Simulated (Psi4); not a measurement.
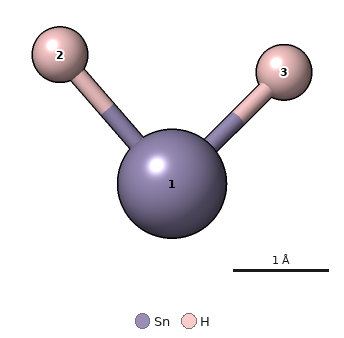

**Figure 1.** The structure (ball-and-stick view, seen at a tilt; atoms are numbered from 1 in the order of the input). Sticks mark near contacts. Bond lengths as drawn: H–Sn 1.80 Å.

Single-point calculation of SnH2

System: SnH2.
Method: CASSCF/def2-SVP, RHF (Psi4 1.11).

The run did not end well. The geometry comes from this level: GFN2-xTB.

**Input (job.dat)**
```
memory 1.6 GB

molecule geom {
  0 1
  Sn
  H 1 r2
  H 1 r3 2 a3

  r2 = 1.799967
  r3 = 1.799676
  a3 = 87.03228
  symmetry c1
  no_reorient
  no_com
}

set basis def2-SVP
set scf_type pk
set restricted_docc [11]
set mcscf_type df
set mcscf_algorithm ah
set mcscf_maxiter 60
set active [3]
set num_roots 3
set avg_states [0, 1, 2]
set nat_orbs true
set mcscf_r_convergence 0.0001
set mcscf_e_convergence 1e-07
set maxiter 5

result, w = energy('casscf', return_wfn=True)
print_variables()
```

Hardware: 1 thread of Intel Xeon @ 2.50GHz (Skylake/Cascade Lake), 192 GiB of memory available, shared host.

Launched with:
```bash
psi4 -n 1 job.dat job.out
```

**Output**
```
Psi4 1.11 release

   => Loading Basis Set <=

    Name: DEF2-SVP
    Role: ORBITAL
    Keyword: BASIS

    !!!  WARNING: ECP capability is in beta. Please check occupations closely.  !!!

         ---------------------------------------------------------
                                   SCF
                              RHF Reference
                        1 Threads,   1525 MiB Core
         ---------------------------------------------------------

  ==> Geometry <==

    Molecular point group: c1
    Full point group: Cs

    Geometry (in Angstrom), charge = 0, multiplicity = 1:

       Center              X                  Y                   Z               Mass
    ------------   -----------------  -----------------  -----------------  -----------------
         SN           0.014856938479     0.015649522099     0.000000000000   119.902201630000
         H            0.014856938479    -1.784317477901     0.000000000000     1.007825032230
         H           -1.782405447540    -0.077525693372     0.000000000000     1.007825032230

  Running in c1 symmetry.

  Rotational constants: A =      5.44553  B =      4.99195  C =      2.60444 [cm^-1]
  Rotational constants: A = 163252.99357  B = 149654.93755  C =  78079.24993 [MHz]
  Nuclear repulsion =   13.150227248529454

  Charge       = 0
  Multiplicity = 1
  Electrons    = 24
  Nalpha       = 12
  Nbeta        = 12

  ==> Algorithm <==

  SCF Algorithm Type is PK.
  DIIS enabled.
  MOM disabled.
  Fractional occupation disabled.
  Guess Type is SAD.
  Energy threshold   = 1.00e-08
  Density threshold  = 1.00e-08
  Integral threshold = 1.00e-12

  ==> Primary Basis <==

  Basis Set: DEF2-SVP
    Blend: DEF2-SVP
    Number of shells: 16
    Number of basis functions: 36
    Number of Cartesian functions: 38
    Spherical Harmonics?: true
    Max angular momentum: 2

  Core potential: DEF2-SVP
    Number of shells: 4
    Number of ECP primitives: 18
    Number of ECP core electrons: 28
    Max angular momentum: 3

  ==> Integral Setup <==

  Using in-core PK algorithm.
   Calculation information:
      Number of atoms:                   3
      Number of AO shells:              16
      Number of primitives:             33
      Number of atomic orbitals:        38
      Number of basis functions:        36

      Integral cutoff                 1.00e-12
      Number of threads:                 1

  Performing in-core PK
  Using 444222 doubles for integral storage.
  We computed 9316 shell quartets total.
  Whereas there are 9316 unique shell quartets.

  ==> DiskJK: Disk-Based J/K Matrices <==

    J tasked:                  Yes
    K tasked:                  Yes
    wK tasked:                  No
    Memory [MiB]:             1144
    Schwarz Cutoff:          1E-12

  Minimum eigenvalue in the overlap matrix is 2.9223291629E-02.
  Reciprocal condition number of the overlap matrix is 8.0913625284E-03.
    Using symmetric orthogonalization.

  ==> Pre-Iterations <==

  SCF Guess: Superposition of Atomic Densities via on-the-fly atomic UHF (no occupation information).

   -------------------------
    Irrep   Nso     Nmo
   -------------------------
     A         36      36
   -------------------------
    Total      36      36
   -------------------------

  ==> Iterations <==

                        Total Energy        Delta E     RMS |[F,P]|

   @RHF iter SAD:  -212.65022789558134   -2.12650e+02   0.00000e+00
   @RHF iter   1:  -214.45158157737768   -1.80135e+00   4.47657e-03 ADIIS/DIIS
   @RHF iter   2:  -214.46553863993006   -1.39571e-02   1.22120e-03 ADIIS/DIIS
   @RHF iter   3:  -214.46644122065618   -9.02581e-04   2.48346e-04 ADIIS/DIIS
   @RHF iter   4:  -214.46662105638021   -1.79836e-04   5.55714e-05 DIIS
   @RHF iter   5:  -214.46663028026038   -9.22388e-06   8.50008e-06 DIIS

PsiException: Could not converge SCF iterations in 5 iterations.

  Failed to converge.

psi4.driver.p4util.exceptions.SCFConvergenceError: Could not converge SCF iterations in 5 iterations.

Printing out the relevant lines from the Psithon --> Python processed input file:
    core.set_global_option("AVG_STATES", [0, 1, 2])
    core.set_global_option("NAT_ORBS", "true")
    core.set_global_option("MCSCF_R_CONVERGENCE", 0.0001)
    core.set_global_option("MCSCF_E_CONVERGENCE", 1e-07)
    core.set_global_option("MAXITER", 5)
--> result, w = energy('casscf', return_wfn=True)
    print_variables()

!-----------------------------------------------------!
!                                                     !
!  Could not converge SCF iterations in 5 iterations. !
!                                                     !
!-----------------------------------------------------!

    Psi4 run time: 0:00:01.64
```

**Outcome**

```tsv
quantity	value
outcome	not converged
wall time	3.3 s
peak memory	0.19 GiB
```

Some settings of this run were drawn to be unusual or wrong (maxiter set to 5). The run did not converge: “Could not converge SCF iterations in 5 iterations.” Its last values are not results. The record of the run, not the program, notes: active space taken by orbital order; may be a local solution.
